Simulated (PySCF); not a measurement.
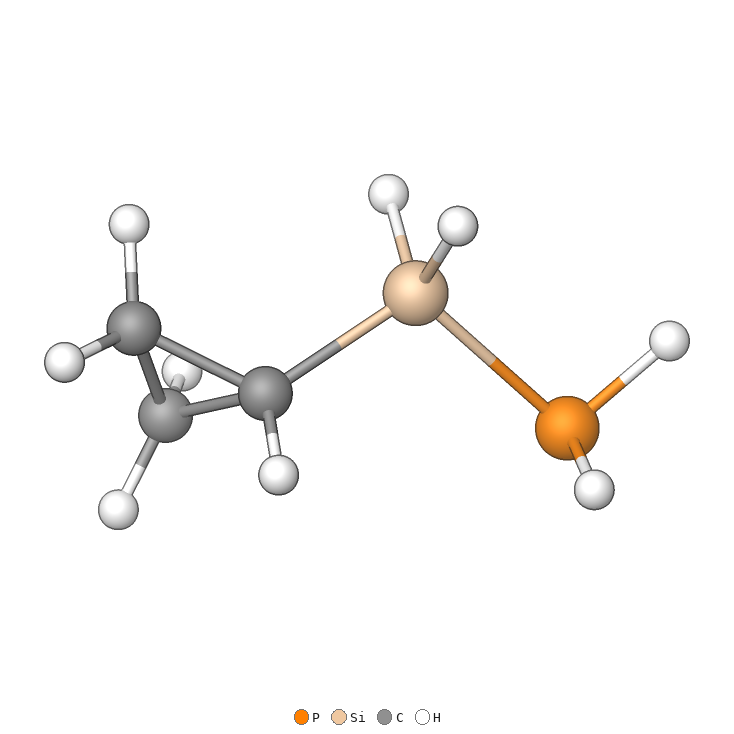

Geometry: an end point of a reaction path computed with GFN2-xTB. Properties computed with PBE0/pcSseg-1, gas phase (PySCF 2.14.0).

**What is the HOMO–LUMO gap?**

7.91 eV.

**What is the HOMO energy (Kohn–Sham orbital)?**

−7.33 eV.

**What is the dipole moment?**

1.18 D.

Cost: the PBE0/pcSseg-1 NMR shielding run behind this (14 atoms in its input) took 31 s of wall time on one thread of Intel Xeon at 2.5 GHz, with a peak memory of 0.73 GiB. The host was shared with other jobs, which can slow a run.
